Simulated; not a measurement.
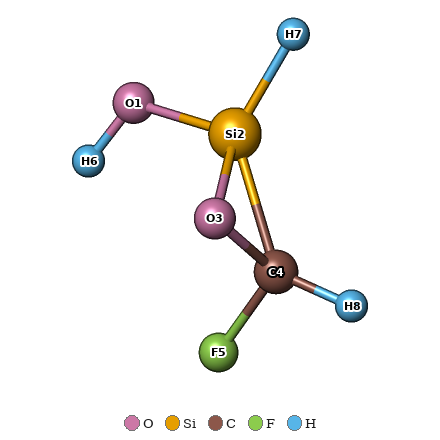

The system is CH₃FO₂Si (SMILES O[SiH]1OC1F) with the probe H2O; the picture shows it without the atoms that are moved over the map. The probe is moved over a plane parallel to the molecule's main plane, 3.45 Å above it. First axis: x of the probe's O atom. Second axis: y of the probe's O atom. Nothing is relaxed (molecule and probe rigid, the probe upright with O nearest the plane). The scan uses a 15 × 13 grid. Points are written as (first, second). Energies are in meV, from the lowest grid point. Method: RKS PBE-D4/def2-SVPD.

Range: x of the probe's O atom from −3.29 to 3.29 Å; y of the probe's O atom from −2.82 to 2.82 Å.

Q: What landscape does the calculation give?

A: The lowest grid point is at (−1.41 Å, −1.88 Å). It is the only kind of minimum in the scanned range. The highest grid point, (0.94 Å, 1.41 Å), lies 211 meV above the lowest. Fitted over the points near the minimum, the curvatures are about 0.062 and 0.11 eV/Å² along the soft and the stiff direction.

```csv
"y of the probe's O atom ↓, x of the probe's O atom →",−3.29,−2.82,−2.35,−1.88,−1.41,−0.94,−0.47,0.00,0.47,0.94,1.41,1.88,2.35,2.82,3.29
2.82,128,123,118,118,122,132,148,165,177,182,179,172,165,160,155
2.35,125,117,110,108,112,126,147,170,187,192,186,175,166,159,154
1.88,122,112,103,98,102,118,146,177,199,203,193,178,166,158,153
1.41,119,108,97,89,92,109,142,180,206,211,198,180,166,158,153
0.94,118,106,92,82,81,98,133,175,204,210,198,180,167,158,153
0.47,116,103,87,73,69,83,116,157,189,199,192,179,168,160,155
0.00,114,98,80,62,53,63,93,132,166,183,184,178,169,162,158
−0.47,110,90,68,46,34,41,68,107,143,166,176,176,171,165,160
−0.94,105,81,53,28,15,22,49,88,126,154,170,174,172,167,162
−1.41,100,72,41,14,2,11,39,77,116,146,164,171,171,168,164
−1.88,98,69,37,11,0,10,39,76,112,141,159,168,170,168,164
−2.35,99,72,43,21,12,22,48,81,113,138,156,165,168,167,165
−2.82,104,81,58,40,34,43,64,91,117,139,153,162,166,166,164
```

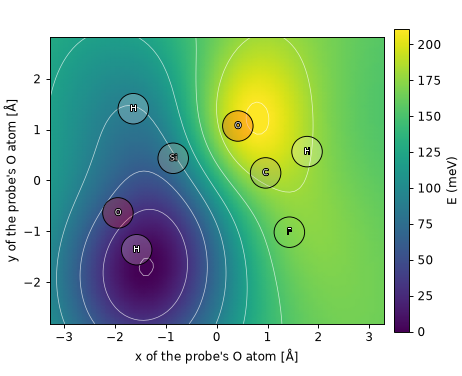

The picture shows a smooth colour map with a few white contour lines, labelled circles for the molecule's atoms, projected on the plane. Between grid points the surface is interpolated.

Each point was launched as `dft run input.yaml --threads 1 --pin off --max-ram 2560MiB --backend cpu --events-out ev --progress --plain --runs-dir out`. Time for the 195 points that were run: 25 min on 1 thread of Arm Neoverse V2, with other jobs on the host.
